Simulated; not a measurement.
## CH8OSi3: nudged elastic band (part 1 of 2)

System: CH8OSi3.
Method: RKS PBE/def2-SVP.

The run did not end well. It belongs to a series of runs on one base structure; here: band between the two ends.

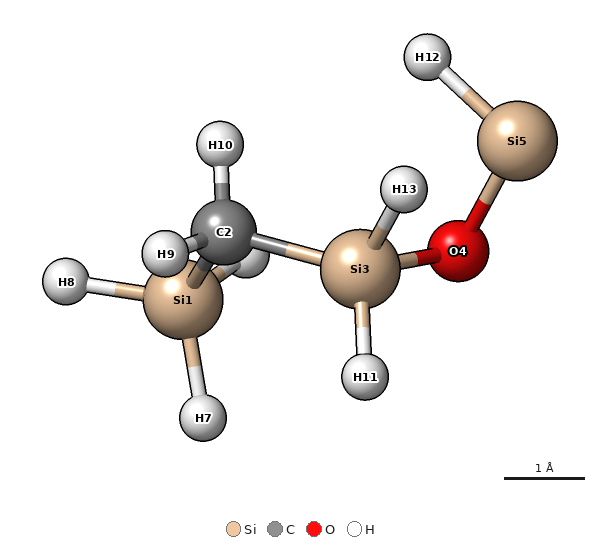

*The structure as given in the input (ball-and-stick view, seen at a tilt; atoms are numbered from 1 in the order of the input).*

Bond lengths as drawn: C–H 1.11 Å, C–Si 1.87 to 1.91 Å, H–Si 1.50 to 1.58 Å and O–Si 1.68 to 1.77 Å.

### Input
```yaml
crystal:
  periodic: [false, false, false]
  atoms:
    - { symbol: Si, position_ang: [-1.080017, -1.660999, -0.558766] }
    - { symbol: C, position_ang: [-0.437097, -0.42503, 0.740759] }
    - { symbol: Si, position_ang: [1.143101, 0.439446, 0.245316] }
    - { symbol: O, position_ang: [1.09981, 1.212032, -1.243743] }
    - { symbol: Si, position_ang: [1.106034, 2.856056, -0.599335] }
    - { symbol: H, position_ang: [-1.596225, -0.928454, -1.763773] }
    - { symbol: H, position_ang: [0.030158, -2.58579, -0.984357] }
    - { symbol: H, position_ang: [-2.191372, -2.484842, 0.0358] }
    - { symbol: H, position_ang: [-0.263526, -0.963758, 1.697619] }
    - { symbol: H, position_ang: [-1.223559, 0.338144, 0.920615] }
    - { symbol: H, position_ang: [2.364786, -0.411639, 0.416764] }
    - { symbol: H, position_ang: [-0.351414, 2.856355, -0.012749] }
    - { symbol: H, position_ang: [1.419821, 1.723777, 1.120449] }
basis:
  gaussian: { orbitals: def2-SVP }
hamiltonian:
  xc: pbe
neb:
  order_check: false
  images: 5
  f_tol: 0.05
  max_iterations: 60
  final_atoms:
    - { symbol: Si, position_ang: [-0.99922376, -1.34589683, -0.65404622] }
    - { symbol: C, position_ang: [-0.39889581, -0.54022388, 0.96455913] }
    - { symbol: Si, position_ang: [0.65591553, 0.99878661, 0.87521315] }
    - { symbol: O, position_ang: [0.10756803, 2.22862181, -0.12528716] }
    - { symbol: Si, position_ang: [1.36644294, 2.03237725, -1.34934152] }
    - { symbol: H, position_ang: [-1.73998007, -0.35663302, -1.5060178] }
    - { symbol: H, position_ang: [0.15780442, -1.92511889, -1.41680796] }
    - { symbol: H, position_ang: [-1.94024908, -2.46722562, -0.29387782] }
    - { symbol: H, position_ang: [0.15725349, -1.30248754, 1.55449732] }
    - { symbol: H, position_ang: [-1.29459365, -0.27540795, 1.57090198] }
    - { symbol: H, position_ang: [1.06981116, 1.51025819, 2.22251802] }
    - { symbol: H, position_ang: [2.02045072, 0.73359732, 0.12268597] }
    - { symbol: H, position_ang: [0.85819607, 0.67465056, -1.9503981] }
  initial_path:
    images:
      - { positions_ang: [[-1.080017, -1.660999, -0.558766], [-0.437097, -0.42503, 0.740759], [1.143101, 0.439446, 0.245316], [1.09981, 1.212032, -1.243743], [1.106034, 2.856056, -0.599335], [-1.596225, -0.928454, -1.763773], [0.030158, -2.58579, -0.984357], [-2.191372, -2.484842, 0.0358], [-0.263526, -0.963758, 1.697619], [-1.223559, 0.338144, 0.920615], [2.364786, -0.411639, 0.416764], [-0.351414, 2.856355, -0.012749], [1.419821, 1.723777, 1.120449]] }
      - { positions_ang: [[-1.08222811, -1.74890567, -0.58876768], [-0.51469552, -0.57895386, 0.75719278], [1.02226239, 0.33283861, 0.24411136], [0.92844935, 1.24363618, -1.08706378], [1.13348359, 2.82566791, -0.61249995], [-1.59502781, -0.97012132, -1.78329055], [0.02161819, -2.64263588, -1.02242122], [-2.20784189, -2.57781638, -0.07875901], [-0.30749324, -1.14593308, 1.68807645], [-1.31269608, 0.14428139, 0.99948419], [2.05138253, -0.03250041, 0.77323089], [0.04622116, 3.04824767, 0.20014669], [1.83706544, 2.06749284, 0.52515883]] }
      - { positions_ang: [[-1.08443923, -1.83681234, -0.61876935], [-0.59229404, -0.73287773, 0.77362656], [0.90142379, 0.22623122, 0.24290671], [0.7570887, 1.27524036, -0.93038455], [1.16093317, 2.79527983, -0.6256649], [-1.59383061, -1.01178863, -1.80280811], [0.01307839, -2.69948176, -1.06048544], [-2.22431178, -2.67079075, -0.19331801], [-0.35146047, -1.32810815, 1.6785339], [-1.40183316, -0.04958122, 1.07835338], [1.73797906, 0.34663817, 1.12969778], [0.44385632, 3.24014033, 0.41304237], [2.25430988, 2.41120867, -0.07013133]] }
      - { positions_ang: [[-1.08665034, -1.92471901, -0.64877103], [-0.66989256, -0.88680159, 0.79006034], [0.78058518, 0.11962383, 0.24170207], [0.58572805, 1.30684454, -0.77370533], [1.18838276, 2.76489174, -0.63882985], [-1.59263342, -1.05345595, -1.82232566], [0.00453858, -2.75632764, -1.09854966], [-2.24078167, -2.76376513, -0.30787702], [-0.39542771, -1.51028323, 1.66899135], [-1.49097025, -0.24344382, 1.15722257], [1.42457558, 0.72577676, 1.48616467], [0.84149148, 3.432033, 0.62593806], [2.67155432, 2.75492451, -0.6654215]] }
      - { positions_ang: [[-1.05750815, -1.73177828, -0.65052943], [-0.57956031, -0.77127569, 0.8482266], [0.73902863, 0.41267809, 0.45287243], [0.42634138, 1.61410363, -0.55756594], [1.24773615, 2.52072024, -0.87566707], [-1.64174897, -0.82118164, -1.71688971], [0.0556272, -2.47925806, -1.20463576], [-2.14060414, -2.66491863, -0.30321062], [-0.21120064, -1.441018, 1.63082667], [-1.42551138, -0.25409853, 1.29511571], [1.30632077, 0.98727057, 1.73161579], [1.23447789, 2.53255444, 0.45818736], [2.06710157, 2.06149986, -1.09374703]] }
      - { positions_ang: [[-1.02836595, -1.53883756, -0.65228782], [-0.48922806, -0.65574979, 0.90639287], [0.69747208, 0.70573235, 0.66404279], [0.2669547, 1.92136272, -0.34142655], [1.30708955, 2.27654875, -1.1125043], [-1.69086452, -0.58890733, -1.61145375], [0.10671581, -2.20218848, -1.31072186], [-2.04042661, -2.56607213, -0.29854422], [-0.02697357, -1.37175277, 1.592662], [-1.36005252, -0.26475324, 1.43300885], [1.18806596, 1.24876438, 1.97706691], [1.62746431, 1.63307588, 0.29043666], [1.46264882, 1.36807521, -1.52207257]] }
      - { positions_ang: [[-0.99922376, -1.34589683, -0.65404622], [-0.39889581, -0.54022388, 0.96455913], [0.65591553, 0.99878661, 0.87521315], [0.10756803, 2.22862181, -0.12528716], [1.36644294, 2.03237725, -1.34934152], [-1.73998007, -0.35663302, -1.5060178], [0.15780442, -1.92511889, -1.41680796], [-1.94024908, -2.46722562, -0.29387782], [0.15725349, -1.30248754, 1.55449732], [-1.29459365, -0.27540795, 1.57090198], [1.06981116, 1.51025819, 2.22251802], [2.02045072, 0.73359732, 0.12268597], [0.85819607, 0.67465056, -1.9503981]] }
```

Run as:
```bash
dft run input.yaml --threads 2 --pin off --max-ram 3072MiB --backend cpu --events-out ev --progress --plain --runs-dir out
```

### The program's output
```
Engine: dft, aarch64-unknown-linux-gnu
Functional definition: PBE
  parameter kappa = 0.804
  parameter beta = 0.06672455060314922
  exchange = pbe_x(kappa = kappa, mu = beta*pi^2/3)
  correlation = pbe_c(beta = beta)
1353 factors; their error is unknown
mean field evaluation 1: about -26810.0863 eV, gradient 7.3e1 eV
mean field evaluation 2: about -26721.7690 eV, gradient 1.8e2 eV
mean field evaluation 4: about -26820.8942 eV, gradient 1.4e1 eV
mean field evaluation 8: about -26821.4341 eV, gradient 3.3e-1 eV
mean field evaluation 16: about -26821.3275 eV, gradient 7.2e-4 eV
mean field -26821.32747984 eV, -985.6656047353 hartree, gradient 5.6e-5 eV, S^2 0.000000; 0 other end points of the search recorded, 0 dependent functions left out
the calculation of the forces begins
reference -26821.32752401 eV, -985.6656063587 hartree; 32, 32 occupied and 90, 90 virtual orbitals, 1353 factors
1353 factors; their error is unknown
mean field evaluation 32: about -26821.3219 eV, gradient 1.6e-1 eV
mean field -26821.32196714 eV, -985.6654021473 hartree, gradient 7.3e-5 eV, S^2 0.000000; 0 other end points of the search recorded, 0 dependent functions left out
[... from here on the field's lines of each further geometry are left out, up to the last ...]
NEB iter   1: max|band force component| = 4.304e1 eV/Å  barrier→ = 17.0710 eV  barrier← = 17.0655 eV  Δτ_max = 0.1977 Å  (362 SCF iters)
NEB iter   2: max|band force component| = 2.109e1 eV/Å  barrier→ = 8.2485 eV  barrier← = 8.2430 eV  Δτ_max = 0.1954 Å  (291 SCF iters)
NEB iter   3: max|band force component| = 1.015e1 eV/Å  barrier→ = 4.1174 eV  barrier← = 4.1119 eV  Δτ_max = 0.2000 Å  (271 SCF iters)
NEB iter   4: max|band force component| = 4.880e0 eV/Å  barrier→ = 2.4696 eV  barrier← = 2.4640 eV  Δτ_max = 0.2000 Å  (246 SCF iters)
NEB iter   5: max|band force component| = 2.279e0 eV/Å  barrier→ = 1.7733 eV  barrier← = 1.7678 eV  Δτ_max = 0.2000 Å  (232 SCF iters)
NEB iter   6: max|band force component| = 8.227e-1 eV/Å  barrier→ = 1.4804 eV  barrier← = 1.4748 eV  Δτ_max = 0.1998 Å  (234 SCF iters)
NEB iter   7: max|band force component| = 8.482e-1 eV/Å  barrier→ = 1.3086 eV  barrier← = 1.3031 eV  Δτ_max = 0.1023 Å  (216 SCF iters)
NEB iter   8: max|band force component| = 7.697e-1 eV/Å  barrier→ = 1.2161 eV  barrier← = 1.2106 eV  Δτ_max = 0.1021 Å  (212 SCF iters)
NEB iter   9: max|band force component| = 4.675e-1 eV/Å  barrier→ = 1.1380 eV  barrier← = 1.1325 eV  CI = image 4  Δτ_max = 0.1015 Å  (220 SCF iters)
NEB iter  10: max|band force component| = 5.514e-1 eV/Å  barrier→ = 1.1351 eV  barrier← = 1.1296 eV  CI = image 4  Δτ_max = 0.1004 Å  (210 SCF iters)
NEB iter  11: max|band force component| = 6.438e-1 eV/Å  barrier→ = 1.1505 eV  barrier← = 1.1449 eV  CI = image 4  Δτ_max = 0.2000 Å  (211 SCF iters)
NEB iter  12: max|band force component| = 7.048e-1 eV/Å  barrier→ = 1.2097 eV  barrier← = 1.2042 eV  CI = image 4  Δτ_max = 0.2000 Å  (213 SCF iters)
NEB iter  13: max|band force component| = 6.294e-1 eV/Å  barrier→ = 1.3690 eV  barrier← = 1.3635 eV  CI = image 4  Δτ_max = 0.2000 Å  (224 SCF iters)
NEB iter  14: max|band force component| = 7.500e-1 eV/Å  barrier→ = 1.4440 eV  barrier← = 1.4384 eV  CI = image 4  Δτ_max = 0.2000 Å  (216 SCF iters)
NEB iter  15: max|band force component| = 7.127e-1 eV/Å  barrier→ = 1.5080 eV  barrier← = 1.5025 eV  CI = image 4  Δτ_max = 0.2000 Å  (220 SCF iters)
NEB iter  16: max|band force component| = 6.806e-1 eV/Å  barrier→ = 1.5495 eV  barrier← = 1.5440 eV  CI = image 4  Δτ_max = 0.1996 Å  (185 SCF iters)
NEB iter  17: max|band force component| = 5.866e-1 eV/Å  barrier→ = 1.5793 eV  barrier← = 1.5738 eV  CI = image 4  Δτ_max = 0.1989 Å  (187 SCF iters)
NEB iter  18: max|band force component| = 5.163e-1 eV/Å  barrier→ = 1.6331 eV  barrier← = 1.6276 eV  CI = image 4  Δτ_max = 0.1868 Å  (186 SCF iters)
NEB iter  19: max|band force component| = 7.973e-1 eV/Å  barrier→ = 1.7304 eV  barrier← = 1.7249 eV  CI = image 4  Δτ_max = 0.0999 Å  (195 SCF iters)
NEB iter  20: max|band force component| = 8.044e-1 eV/Å  barrier→ = 1.7248 eV  barrier← = 1.7193 eV  CI = image 4  Δτ_max = 0.1990 Å  (186 SCF iters)
NEB iter  21: max|band force component| = 6.292e-1 eV/Å  barrier→ = 1.7103 eV  barrier← = 1.7048 eV  CI = image 4  Δτ_max = 0.1995 Å  (181 SCF iters)
NEB iter  22: max|band force component| = 5.134e-1 eV/Å  barrier→ = 1.6765 eV  barrier← = 1.6710 eV  CI = image 4  Δτ_max = 0.1999 Å  (179 SCF iters)
NEB iter  23: max|band force component| = 4.446e-1 eV/Å  barrier→ = 1.7640 eV  barrier← = 1.7585 eV  CI = image 4  Δτ_max = 0.2000 Å  (186 SCF iters)
NEB iter  24: max|band force component| = 7.524e-1 eV/Å  barrier→ = 1.8548 eV  barrier← = 1.8493 eV  CI = image 4  Δτ_max = 0.1000 Å  (190 SCF iters)
NEB iter  25: max|band force component| = 7.022e-1 eV/Å  barrier→ = 1.8061 eV  barrier← = 1.8006 eV  CI = image 4  Δτ_max = 0.1944 Å  (180 SCF iters)
NEB iter  26: max|band force component| = 7.358e-1 eV/Å  barrier→ = 1.6825 eV  barrier← = 1.6770 eV  CI = image 4  Δτ_max = 0.1975 Å  (186 SCF iters)
NEB iter  27: max|band force component| = 7.173e-1 eV/Å  barrier→ = 1.6829 eV  barrier← = 1.6774 eV  CI = image 4  Δτ_max = 0.2000 Å  (196 SCF iters)
NEB iter  28: max|band force component| = 5.458e-1 eV/Å  barrier→ = 1.6522 eV  barrier← = 1.6467 eV  CI = image 4  Δτ_max = 0.1960 Å  (192 SCF iters)
NEB iter  29: max|band force component| = 3.166e-1 eV/Å  barrier→ = 1.6366 eV  barrier← = 1.6311 eV  CI = image 4  Δτ_max = 0.2000 Å  (194 SCF iters)
NEB iter  30: max|band force component| = 2.651e-1 eV/Å  barrier→ = 1.6420 eV  barrier← = 1.6365 eV  CI = image 4  Δτ_max = 0.2000 Å  (189 SCF iters)
NEB iter  31: max|band force component| = 4.806e-1 eV/Å  barrier→ = 1.5833 eV  barrier← = 1.5778 eV  CI = image 4  Δτ_max = 0.2000 Å  (182 SCF iters)
NEB iter  32: max|band force component| = 5.500e-1 eV/Å  barrier→ = 1.6341 eV  barrier← = 1.6286 eV  CI = image 4  Δτ_max = 0.1002 Å  (190 SCF iters)
NEB iter  33: max|band force component| = 4.797e-1 eV/Å  barrier→ = 1.6015 eV  barrier← = 1.5960 eV  CI = image 4  Δτ_max = 0.2000 Å  (187 SCF iters)
NEB iter  34: max|band force component| = 4.425e-1 eV/Å  barrier→ = 1.5022 eV  barrier← = 1.4967 eV  CI = image 4  Δτ_max = 0.2000 Å  (160 SCF iters)
NEB iter  35: max|band force component| = 5.684e-1 eV/Å  barrier→ = 1.4069 eV  barrier← = 1.4014 eV  CI = image 4  Δτ_max = 0.2000 Å  (184 SCF iters)
NEB iter  36: max|band force component| = 7.174e-1 eV/Å  barrier→ = 1.3110 eV  barrier← = 1.3055 eV  CI = image 4  Δτ_max = 0.1965 Å  (184 SCF iters)
NEB iter  37: max|band force component| = 7.851e-1 eV/Å  barrier→ = 1.2223 eV  barrier← = 1.2167 eV  CI = image 4  Δτ_max = 0.1981 Å  (179 SCF iters)
NEB iter  38: max|band force component| = 7.948e-1 eV/Å  barrier→ = 1.1759 eV  barrier← = 1.1704 eV  CI = image 4  Δτ_max = 0.1984 Å  (183 SCF iters)
NEB iter  39: max|band force component| = 8.513e-1 eV/Å  barrier→ = 1.1527 eV  barrier← = 1.1472 eV  CI = image 4  Δτ_max = 0.2000 Å  (170 SCF iters)
NEB iter  40: max|band force component| = 9.069e-1 eV/Å  barrier→ = 1.1609 eV  barrier← = 1.1554 eV  CI = image 4  Δτ_max = 0.2000 Å  (187 SCF iters)
NEB iter  41: max|band force component| = 9.740e-1 eV/Å  barrier→ = 1.2161 eV  barrier← = 1.2106 eV  CI = image 4  Δτ_max = 0.1992 Å  (182 SCF iters)
NEB iter  42: max|band force component| = 9.480e-1 eV/Å  barrier→ = 1.3719 eV  barrier← = 1.3664 eV  CI = image 4  Δτ_max = 0.2000 Å  (176 SCF iters)
NEB iter  43: max|band force component| = 1.025e0 eV/Å  barrier→ = 1.3787 eV  barrier← = 1.3732 eV  CI = image 4  Δτ_max = 0.2000 Å  (186 SCF iters)
NEB iter  44: max|band force component| = 8.072e-1 eV/Å  barrier→ = 1.3596 eV  barrier← = 1.3541 eV  CI = image 4  Δτ_max = 0.2000 Å  (186 SCF iters)
NEB iter  45: max|band force component| = 6.462e-1 eV/Å  barrier→ = 1.2515 eV  barrier← = 1.2460 eV  CI = image 4  Δτ_max = 0.2000 Å  (188 SCF iters)
NEB iter  46: max|band force component| = 7.342e-1 eV/Å  barrier→ = 1.1510 eV  barrier← = 1.1455 eV  CI = image 4  Δτ_max = 0.1998 Å  (181 SCF iters)
NEB iter  47: max|band force component| = 6.678e-1 eV/Å  barrier→ = 1.1305 eV  barrier← = 1.1249 eV  CI = image 4  Δτ_max = 0.2000 Å  (183 SCF iters)
NEB iter  48: max|band force component| = 7.029e-1 eV/Å  barrier→ = 1.1158 eV  barrier← = 1.1103 eV  CI = image 4  Δτ_max = 0.1000 Å  (184 SCF iters)
NEB iter  49: max|band force component| = 7.616e-1 eV/Å  barrier→ = 1.1109 eV  barrier← = 1.1054 eV  CI = image 4  Δτ_max = 0.2000 Å  (182 SCF iters)
NEB iter  50: max|band force component| = 8.921e-1 eV/Å  barrier→ = 1.1050 eV  barrier← = 1.0995 eV  CI = image 4  Δτ_max = 0.1984 Å  (178 SCF iters)
NEB iter  51: max|band force component| = 6.607e-1 eV/Å  barrier→ = 1.0892 eV  barrier← = 1.0837 eV  CI = image 4  Δτ_max = 0.1983 Å  (180 SCF iters)
NEB iter  52: max|band force component| = 5.991e-1 eV/Å  barrier→ = 1.0765 eV  barrier← = 1.0710 eV  CI = image 4  Δτ_max = 0.1999 Å  (183 SCF iters)
NEB iter  53: max|band force component| = 3.804e-1 eV/Å  barrier→ = 1.0630 eV  barrier← = 1.0575 eV  CI = image 4  Δτ_max = 0.1982 Å  (182 SCF iters)
NEB iter  54: max|band force component| = 3.265e-1 eV/Å  barrier→ = 1.0668 eV  barrier← = 1.0613 eV  CI = image 4  Δτ_max = 0.1994 Å  (184 SCF iters)
NEB iter  55: max|band force component| = 2.211e-1 eV/Å  barrier→ = 1.0921 eV  barrier← = 1.0866 eV  CI = image 4  Δτ_max = 0.2000 Å  (184 SCF iters)
NEB iter  56: max|band force component| = 4.699e-1 eV/Å  barrier→ = 1.1650 eV  barrier← = 1.1595 eV  CI = image 4  Δτ_max = 0.2000 Å  (182 SCF iters)
NEB iter  57: max|band force component| = 7.522e-1 eV/Å  barrier→ = 1.2249 eV  barrier← = 1.2193 eV  CI = image 4  Δτ_max = 0.1002 Å  (185 SCF iters)
NEB iter  58: max|band force component| = 5.971e-1 eV/Å  barrier→ = 1.2568 eV  barrier← = 1.2513 eV  CI = image 4  Δτ_max = 0.2000 Å  (184 SCF iters)
NEB iter  59: max|band force component| = 8.833e-1 eV/Å  barrier→ = 1.3527 eV  barrier← = 1.3471 eV  CI = image 4  Δτ_max = 0.2000 Å  (187 SCF iters)
the calculation of the forces begins
reference -26819.82253770 eV, -985.6102991318 hartree; 32, 32 occupied and 90, 90 virtual orbitals, 1353 factors
these checks for a lower state are left out or cut short: starts, cluster_reference, orbital_swaps, neighbouring_geometries, increment
1353 factors; their error is unknown
mean field -26821.67322930 eV, -985.6783107938 hartree, gradient 8.3e-6 eV, S^2 0.000000; 0 other end points of the search recorded, 0 dependent functions left out
the calculation of the forces begins
reference -26821.67327391 eV, -985.6783124331 hartree; 32, 32 occupied and 90, 90 virtual orbitals, 1353 factors
NEB iter  60: max|band force component| = 1.224e0 eV/Å  barrier→ = 1.5050 eV  barrier← = 1.4995 eV  CI = image 4  Δτ_max = 0.2000 Å  (183 SCF iters)
```

Timing: the PBE/def2-SVP path search behind this (13 atoms in its input) lasted 16 min of wall time on 2 threads of Arm Neoverse V1, with a peak memory of 0.25 GiB. The host was shared, and the program was a development build.
